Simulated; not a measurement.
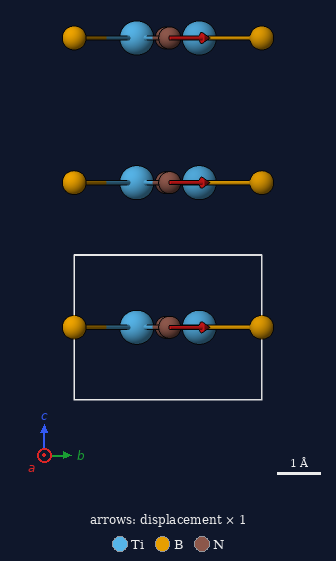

This is a relaxation of solid Ti$_{2}$BN$_{3}$ (a generated structure, set up in P-62m) (coarse preliminary run). The starting structure is drawn; red arrows show the displacements (the part carried along by the change of the cell is left out), at their true length.

Style: ball-and-stick. Shown: the cell of the calculation, repeated 1 × 1 × 3 with one cell outlined, along the a axis.

Theory: DFT PBE, scalar-relativistic, plane waves, PAW.

Input file:
```yaml
crystal:
  lattice:
    - [5.13212512, 0.0, 0.0]
    - [-2.56606256, 4.44455073, 0.0]
    - [0.0, 0.0, 3.42774281]
  atoms:
    - { symbol: Ti, position: [0.33333333, 0.66666667, 0.5], spin: -1.0 }
    - { symbol: Ti, position: [0.66666667, 0.33333333, 0.5], spin: -1.0 }
    - { symbol: B, position: [0.0, 0.0, 0.5] }
    - { symbol: "N", position: [0.50928834, 0.0, 0.5] }
    - { symbol: "N", position: [0.0, 0.50928834, 0.5] }
    - { symbol: "N", position: [0.49071166, 0.49071166, 0.5] }
basis:
  ecutwfc: 420
kpoints:
  mp_grid: { grid: [6, 6, 6] }
hamiltonian:
  xc: pbe
scf:
  occupations: { method: gaussian, width: 0.1 }
  lower_state_search: "off"
output:
  forces: true
  stress: true
  eigenvalues: true
  populations: true
magnetization:
  spin_polarized: true
relax:
  adjacent_minimum: "off"
  f_tol: 0.04
  max_steps: 70
  cell: { stress_tol: 0.4 }
```

Launched with:
```bash
dft run input.yaml --threads 1 --pin off --max-ram 2560MiB --backend cpu --events-out ev --progress --plain --runs-dir out
```

### What did the optimiser do to the structure, and how much energy did it gain?

Over 13 accepted moves (14 points after the start) the energy falls by 4365 meV per atom. The largest force component goes from 1.3 to 0.035 eV/Å. Pressure: 121.56 GPa at the start and 0.21 GPa at the end. At 1 point the geometry stayed and the basis and grid were re-selected for the new cell (energy shift of 1.7 meV per atom at most each time). The largest moves relative to the cell, 1.12 Å, are those of N4, N5 and N6. N6 goes along [−1 −1 0]. Ti and B stay in place. Cell: a = b 5.132 → 5.283 Å (+2.9 %), c 3.428 → 3.353 Å (−2.2 %). Volume +3.7 %. Among the contacts that change: B3–N4 2.518 → 1.474 Å, Ti1–N4 1.482 → 1.921 Å, Ti1–B3 2.963 → 3.050 Å, Ti1–Ti2 2.963 → 3.050 Å. New bonds form: B3–N4 (2.52 → 1.47 Å), B3–N5 (2.52 → 1.47 Å), B3–N6 (2.52 → 1.47 Å). Bond angles that change, for instance: Ti1–N6–Ti2 176.3° → 105.1°. The space group stays P-62m (No. 189). The program noted that the starting moments weren't kept. The run may lie on a higher electronic state than the lowest, so the end point isn't shown to be the ground-state structure.

Limits of the set-up: layers or molecules are held without a dispersion correction, so their spacing is unreliable.

Timing: the PBE cell relaxation behind this (6 atoms in its input) took 2.5 min of wall time on one thread of Intel Xeon 6975P-C (Granite Rapids), with a peak memory of 0.45 GiB. The host was shared, and the program was a development build.
